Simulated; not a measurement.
**Single-point calculation, with input and output: ThMn₂Si₂**

- system: ThMn₂Si₂ (I4/mmm, 5 atoms in the cell)
- method: DFT PBE, scalar-relativistic, plane waves, PAW, spin-polarised

It belongs to a series of runs on one base structure; here: the base's level on the hybrids' mesh. Figures and captions count atoms from 1; the log counts them from 0 in places.

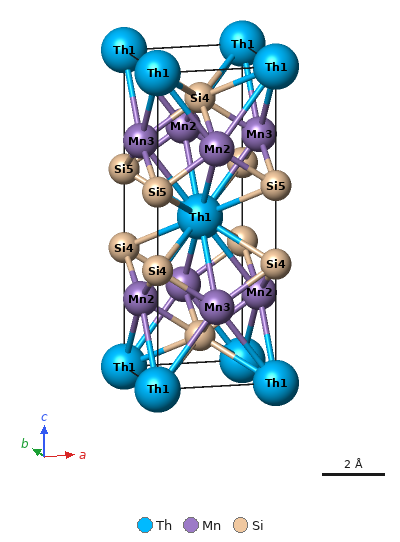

*The input geometry (ball-and-stick view of the cell 2 times as large as that of the calculation, set on its symmetry axes, seen slightly off an axis; atoms are numbered from 1 in the order of the input).*

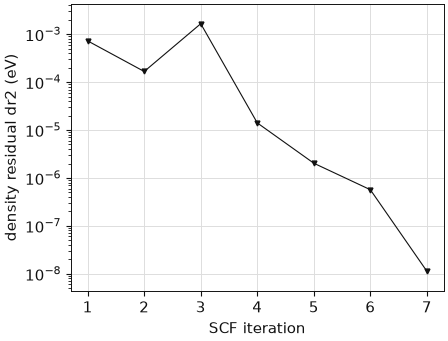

*Convergence of the self-consistent field: density residual dr2 against the SCF iteration.*

The residual comes down, with one marked jump up, by a factor of about 10, at step 3.

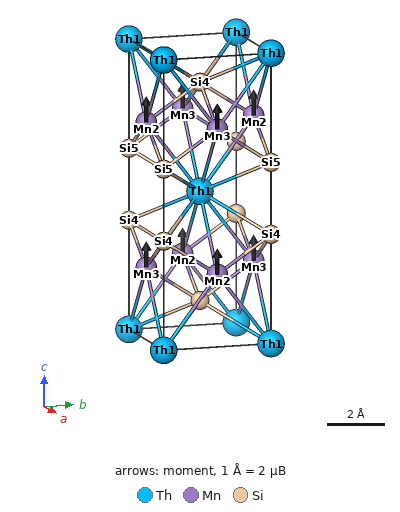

*Magnetic moments of the sites as black arrows (ball-and-stick view of the cell 2 times as large as that of the calculation, set on its symmetry axes, seen slightly off an axis; atoms are numbered from 1 in the order of the input); small moments hardly show. The run is collinear, so the axis drawn is arbitrary.*

Site moments: Mn2, Mn3 (1.89 μB); Si4, Si5 (−0.06 μB). They are counted near the atoms and needn't add up to the moment of the cell.

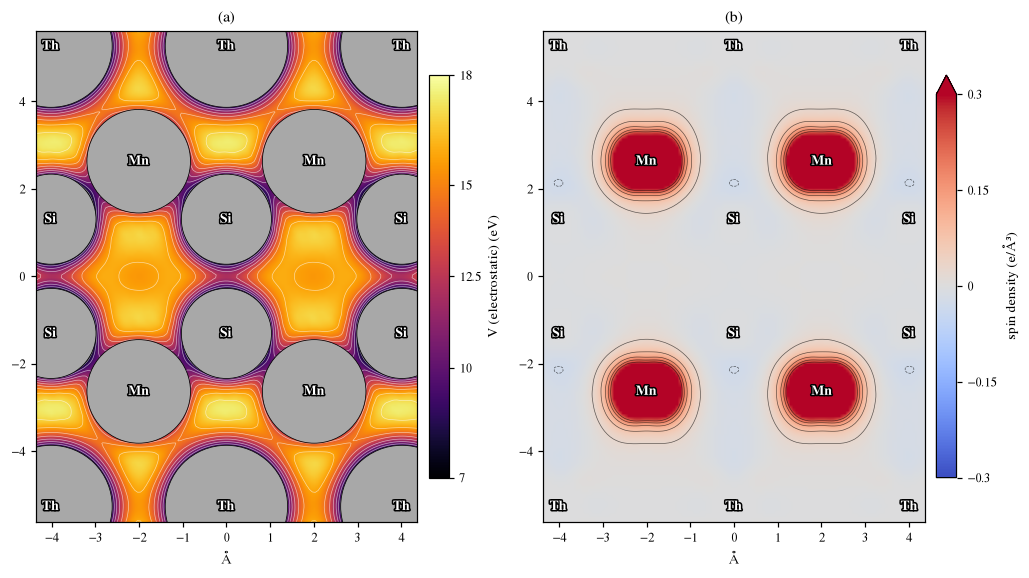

*(a) electrostatic potential energy of an electron; (b) magnetisation density (up minus down) on the (010) plane of the conventional cell. Grey discs, where drawn, cover atomic cores.*

The cell of the calculation (5 atoms) carries 3.8 μB net. Outside the cores the potential energy rises away from the atoms and is highest about 1.8 Å from the nearest atoms; outside the discs it spans about 10 eV, and its zero is arbitrary. The fields are those of the smooth PAW valence density.

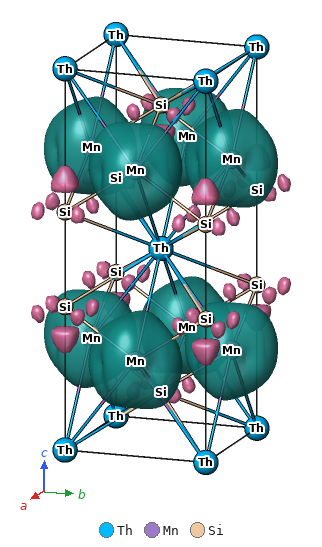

*Isosurfaces of the spin density at +0.02 (teal) and −0.02 e/Å³ (pink), seen slightly off an axis. Sticks mark near contacts. The outline is the cell set on symmetry axes.*

The cell of the calculation (5 atoms) carries 3.8 μB net.

The input that produced these results follows, with the program's output.

### Input file
```yaml
crystal:
  lattice:
    - [-2.0067079019, 2.0067079019, 5.2663334607]
    - [2.0067079019, -2.0067079019, 5.2663334607]
    - [2.0067079019, 2.0067079019, -5.2663334607]
  atoms:
    - { symbol: Th, position: [0.0, 0.0, 0.0] }
    - { symbol: Mn, position: [0.75, 0.25, 0.5], spin: 2.04 }
    - { symbol: Mn, position: [0.25, 0.75, 0.5], spin: 2.04 }
    - { symbol: Si, position: [0.375916127, 0.375916127, 0.0] }
    - { symbol: Si, position: [0.624083873, 0.624083873, 0.0] }
basis:
  ecutwfc: 420
  ecutrho_ratio: 4
kpoints:
  mp_grid: { grid: [6, 6, 6] }
hamiltonian:
  xc: pbe
scf:
  occupations: { method: gaussian, width: 0.05 }
  lower_state_search: "off"
output:
  forces: true
  stress: true
  eigenvalues: true
  populations: true
  hubbard: { sites: [{ species: Th, l: f }] }
  write_density: true
  write_potential: true
  elf: true
  volumetric_format: npy
magnetization:
  spin_polarized: true
checkpoint:
  read: start.run
  write: ck
  compress: false
  write_wavefunctions: false
  write_every: 100000
```

Launched with:
```bash
dft run input.yaml --threads 8 --pin off --max-ram 12288MiB --backend cpu --events-out ev --progress --plain --runs-dir out
```

### What the program printed
```
Warning: checkpoint.read: spin seed differs: saved a71297651af1…, current b05470322318…; the loaded state replaces the seed-built initial guess (but the starting_ns of a DFT+U solve that opens without the state's occupation matrices), so the run may converge into the producing seed's basin, or, where the symmetry group that follows from this deck's starting moments and starting_ns does not hold the saved magnetisation, lose that magnetisation at its first build. Where atoms have moved since the state was saved, this difference can also decide whether moments are moved with them. A self-consistent run of this deck without the state starts from its starting moments and, under a DFT+U term, its starting_ns
Warning: checkpoint.read: basis.fft_grid_basis: the saved state records [[1, 0, 1], [0, 1, 1], [0, 0, 1]]; without it this run's FFT boxes would lie on [[1, 0, 0], [0, 1, 0], [0, 0, 1]]; this run lays them on the saved basis, on which the saved density and orbitals are stored
Th: projections on atomic orbitals take those of the free atom [Xe 4f14 5d10] 5f0 6s2 6p6 6d2 7s2, of charge +0.00 (hamiltonian.pseudopotentials.projection_atoms); the dataset's partial waves leave at most 9.8e-5 of an orbital's norm unspanned inside its sphere
Engine: dft, aarch64-unknown-linux-gnu
Pseudopotentials: kind: paw
Pseudopotential: Th, paw, valence charge 12, recommended cutoff 420 eV (normal), Th.paw
Pseudopotential: Mn, paw, valence charge 15, recommended cutoff 420 eV (normal), Mn.paw
Pseudopotential: Si, paw, valence charge 4, recommended cutoff 420 eV (normal), Si.paw
Functional definition: PBE
  parameter kappa = 0.804
  parameter beta = 0.06672455060314922
  exchange = pbe_x(kappa = kappa, mu = beta*pi^2/3)
  correlation = pbe_c(beta = beta)
Crystal: 5 atoms, lattice volume = 84.827 Å³
Basis set: ecut = 420 eV, 1637 PW (Γ), FFT grids on a1+a3, a2+a3, a3, exchange–correlation on 54×54×80 points (8 copies of the dense FFT grid, shifted against one another)
Bands: 33, of which v1, the nominal top of the filled ones, is band 25 counted from 1 (24 counted from 0)
Symmetry: 16 space group operations
Space group: I4/mmm (ITA 139), of the structure as read, at distance tolerance 4.4e-5 Å
Magnetic group: BNS 139.531 (UNI 1191), of the structure as read, at distance tolerance 4.4e-5 Å
k-points: 30 of 216
Non-local potential: Th, projectors of the file, l = 0: 3, l = 1: 2, l = 2: 2, l = 3: 3
Non-local potential: Mn, projectors of the file, l = 0: 3, l = 1: 2, l = 2: 3, l = 3: 1
Non-local potential: Si, projectors of the file, l = 0: 2, l = 1: 2, l = 2: 2
PAW form: soft (Blöchl's): semilocal exchange-correlation on the pseudo side does not see the compensation charge
PAW one-centre angular grid: Th, 590 points (default); XC on 64 Gauss nodes
PAW one-centre angular grid: Mn, 590 points (default); XC on 64 Gauss nodes
PAW one-centre angular grid: Si, 110 points (default); XC on 64 Gauss nodes
Initial density: read from a saved state, or passed on in memory by an earlier SCF of this step, an earlier step, the calling program or the single point that the run made first
Starting moments: Σ|m| = 4.08 μB on 2 of 5 sites; this step starts from the density that it was given
Initial wavefunctions: pseudopotential atomic-orbital guess
Functional: x = pbe(κ = 0.804, μ = 0.2195149727645171), c = pbe(β = 0.06672455060314922)
iter 1 solved again at ethr=1.04e-6 eV; its pass at ethr=3.10e-3 eV (dr2=5.19e-4 eV) is discarded
SCF iter   1: F=—  HF=-22305.995471 eV  |F-HF|=—  |Δ(HF+E_count)|=         —  Δρ=1.22e-3 (↑9.04e-4 ↓1.22e-3)  dr2=7.27e-4  dr2_m=7.85e-4  M=3.800 μB ∫|m|=4.342 μB  β_m=0.30  ethr=1.04e-6  ⟨swp⟩=3.0  Hψ=12717  notcnv=0
preconditioner: auto → Kerker (q_TF=auto, 2.498 Å⁻¹)  [metal: Δε(μ)=0.013 eV  Ē_g=7.298 eV  σ=0.050 eV  W_gap=0.14  n_scr=24 (ndim 8)  ℏωp=22.8 eV  f_vac=0.000  D(μ)=3.39/eV (n_scr^D=32)]
spin=Collinear: Kerker preconditioning applied to the charge; magnetization (m = ρ↑ − ρ↓) channel mixes plain (no charge-response kernel on spin).
SCF iter   2: F=—  HF=-22305.995541 eV  |F-HF|=—  |Δ(HF+E_count)|=   7.05e-5  Δρ=9.98e-4 (↑9.98e-4 ↓7.59e-4)  dr2=1.67e-4  dr2_m=5.67e-4  M=3.805 μB ∫|m|=4.347 μB  β_m=0.65  ethr=1.04e-6  ⟨swp⟩=1.9  Hψ=2312  notcnv=0
SCF iter   3: F=—  HF=-22305.995819 eV  |F-HF|=—  |Δ(HF+E_count)|=   2.78e-4  Δρ=1.05e-3 (↑2.55e-4 ↓1.05e-3)  dr2=1.66e-3  dr2_m=1.79e-4  M=3.820 μB ∫|m|=4.359 μB  β_m=0.68  ethr=3.34e-7  ⟨swp⟩=2.0  Hψ=3591  notcnv=0
SCF iter   4: F=—  HF=-22305.995759 eV  |F-HF|=—  |Δ(HF+E_count)|=   6.01e-5  Δρ=1.43e-4 (↑1.43e-4 ↓5.41e-5)  dr2=1.41e-5  dr2_m=5.73e-6  M=3.833 μB ∫|m|=4.373 μB  β_m=0.73  ethr=3.34e-7  ⟨swp⟩=2.0  Hψ=2989  notcnv=0
SCF iter   5: F=—  HF=-22305.995761 eV  |F-HF|=—  |Δ(HF+E_count)|=   1.56e-6  Δρ=4.84e-5 (↑4.84e-5 ↓2.17e-5)  dr2=2.03e-6  dr2_m=6.29e-7  M=3.833 μB ∫|m|=4.375 μB  β_m=0.87  ethr=2.82e-8  ⟨swp⟩=2.1  Hψ=2525  notcnv=0
SCF iter   6: F=—  HF=-22305.995762 eV  |F-HF|=—  |Δ(HF+E_count)|=   7.03e-7  Δρ=1.36e-5 (↑1.26e-5 ↓1.36e-5)  dr2=5.68e-7  dr2_m=9.82e-9  M=3.833 μB ∫|m|=4.376 μB  β_m=0.93  ethr=4.05e-9  ⟨swp⟩=2.2  Hψ=2674  notcnv=0
SCF iter   7: F=-22305.995762 eV  HF=-22305.995762 eV  |F-HF|=8.66e-9  |Δ(HF+E_count)|=   1.25e-8  Δρ=2.36e-6 (↑1.58e-6 ↓2.36e-6)  dr2=1.13e-8  dr2_m=9.11e-10  M=3.833 μB ∫|m|=4.376 μB  ethr=2.00e-10  ⟨swp⟩=7.3  Hψ=12424  notcnv=0
SCF 1 converged in 7 iterations: F = -22305.995762 eV  dr2 = 1.13e-8
  greatest PAW one-centre occupation: 1.000 electrons in one spin orbital (limit 2), on the Mn atom at site 2 (counted from 0), in its partial waves of l = 1
SCF converged after 7 iterations
Magnetization: 3.8332 μB (26.9166 up, 23.0834 down)
Absolute magnetization: 4.3854 μB (∫|ρ↑−ρ↓|, with the PAW one-centre terms)
Spin contamination: 0.1890 ħ² per cell (⟨S²⟩ above its minimum at these occupations)
Per-site moments (μB) at R_I (Å): [(-0.013361636740902023, 1.2888120030825638), (1.8889441193720933, 0.9922121019625612), (1.8889441193720933, 0.9922121019625612), (-0.0623926457876808, 0.9922121019625612), (-0.06239264578768068, 0.9922121019625612)]
Free energy (F): -22305.995762 eV
Harris-Foulkes:  -22305.995762 eV  (|F-HF|=8.66e-9)
Internal energy: -22305.991813 eV  (E = F + TS)
E sigma→0 (E₀):  -22305.993787 eV
Entropy (-TS):   -0.003949 eV (-0.790 meV/atom)
Fermi energy:    14.340416 eV
--- Per-component energies (eV) ---
  E_band       = -433.103999
  E_kinetic    = 921.516854
  E_local      = -5374.507046  (includes V_loc(G=0)·N_el)
  E_nonlocal   = 690.072633
  E_hartree    = 2272.139773
  E_xc         = -730.389568
  E_vxc        = -567.091694  (∫ρ·V_xc dr)
  E_paw        = -15672.973698  (= ΣΔE_a)
  E_vpaw       = -647.382816  (= ΣTr[D̂ρ^β])
  E_aug_tail   = -0.000006  (compensation charges beyond the density's cutoff)
  E_ewald      = -4411.850753
  E_smearing   = -0.003949  (= −TS)
  E_closure    = -0.000000  (closes the sum)
  Σ components = -22305.995762   (vs F -22305.995762, Δ=0.00e0)
--- Forces (eV/Å), atoms counted from 1 ---
  atom   1  Th     0.00000000     0.00000000     0.00000000
  atom   2  Mn    -0.00000000    -0.00000000     0.00000000
  atom   3  Mn     0.00000000     0.00000000     0.00000000
  atom   4  Si    -0.00000000     0.00000000     0.06784480
  atom   5  Si    -0.00000000    -0.00000000    -0.06784480
  max |Σ_I F_I| component: 1.39e-17 eV/Å
--- Stress (GPa, compression-positive) ---
       -3.433621       0.000000      -0.000000
        0.000000      -3.433621      -0.000000
        0.000000       0.000000      -2.931542
  P = ⅓ Tr σ = -3.2663 GPa (-32.663 kbar)
--- Band table (eV; the first three rows and the last of 60) ---
  k-point 0 ↑: bands = ["-65.6420", "-65.6236", "-34.4659", "-34.4659", "-34.3740", "-34.3740", "-34.3257", "-34.3045", "-24.8656", "-2.8833", "-2.7117", "-2.7117", "4.0191", "7.6176", "8.7090", "11.2046", "11.2046", "11.7641", "11.9178", "12.4397", "12.4397", "12.8346", "12.9786", "13.0255", "13.4635", "13.4635", "13.4989", "14.7535", "15.2445", "15.2445", "16.4399", "16.7598", "16.9645"]
  k-point 1 ↑: bands = ["-65.6397", "-65.6259", "-34.4689", "-34.4408", "-34.4001", "-34.3717", "-34.3230", "-34.3070", "-24.8557", "-2.8996", "-2.8414", "-2.8381", "4.6903", "7.4972", "9.2293", "10.4550", "11.1906", "11.4095", "11.6988", "11.9578", "12.7931", "12.8648", "12.9900", "13.1061", "13.3410", "13.4864", "13.5762", "14.3117", "14.9464", "15.7323", "16.7436", "16.8042", "17.0309"]
  k-point 2 ↑: bands = ["-65.6351", "-65.6304", "-34.4750", "-34.4522", "-34.3903", "-34.3672", "-34.3175", "-34.3122", "-24.8361", "-3.1429", "-3.0790", "-2.7643", "5.5637", "7.4770", "9.1870", "9.8337", "10.9984", "11.8539", "11.9122", "12.0360", "12.4399", "12.4462", "12.6283", "12.9308", "13.2196", "13.2631", "13.8980", "14.7275", "15.0540", "16.2239", "16.5319", "16.5689", "16.6672"]
  k-point 29 ↓: bands = ["-63.5319", "-63.5119", "-32.3973", "-32.3973", "-32.2953", "-32.2953", "-32.2700", "-32.2459", "-24.8694", "-3.0128", "-2.7031", "-2.7031", "5.0492", "5.9821", "10.7618", "11.8653", "11.8653", "12.1869", "12.4842", "12.7021", "12.8093", "12.8093", "13.6384", "15.4772", "15.4772", "15.8285", "16.0201", "16.0349", "16.2928", "16.3660", "16.3660", "16.5461", "16.8871"]
--- Löwdin populations: 5 sites ---
  site symbol       q [e]    m [muB]
     0     Th     12.0156    -0.0411
     1     Mn     14.4875     2.0713
     2     Mn     14.4875     2.0713
     3     Si      4.2805    -0.1377
     4     Si      4.2805    -0.1377
  spilling = 0.008967 (of n_electrons = 50.000000)
--- Occupation matrices: 1 shell (Löwdin-built; ε = 2.00e-2, provisional) ---
  Th0 f_5F: site group D4h (4/mmm)
  Th0 f_5F up     Tr n = 0.2787  λ = 0.029 0.029 0.034 0.036 0.047 0.047 0.056  [7× z3 0.14 Eu(0.57)]
  Th0 f_5F dn     Tr n = 0.2753  λ = 0.029 0.031 0.031 0.039 0.039 0.049 0.058  [7× z3 0.14 Eu(0.57)]
  Tr n, λ and their labels are of the run-group-symmetrised matrices; stabiliser: 16 of 32 elements of G0×{1,Θ} (closed), max defect 1.5e-16 at τ = 4.2e-3
```

### Results in brief

```tsv
quantity	value
outcome	converged
space group (tolerance 0.01 Å)	I4/mmm (139)
electrons treated	50
free energy	−22305.9958 eV
Fermi energy	14.340 eV
gap on the k-point mesh	none (metallic)
net moment of the cell	3.83 μB
integrated absolute moment	4.39 μB
pressure	−3.27 GPa
largest force (length of the vector)	0.068 eV/Å
hardware	8 threads of Arm Neoverse V2, 24 GiB of memory available, shared host
wall time	2 s (CPU time 13 s)
peak memory	0.59 GiB
```

### Remarks

Spin–orbit coupling is left out, which matters for Th.
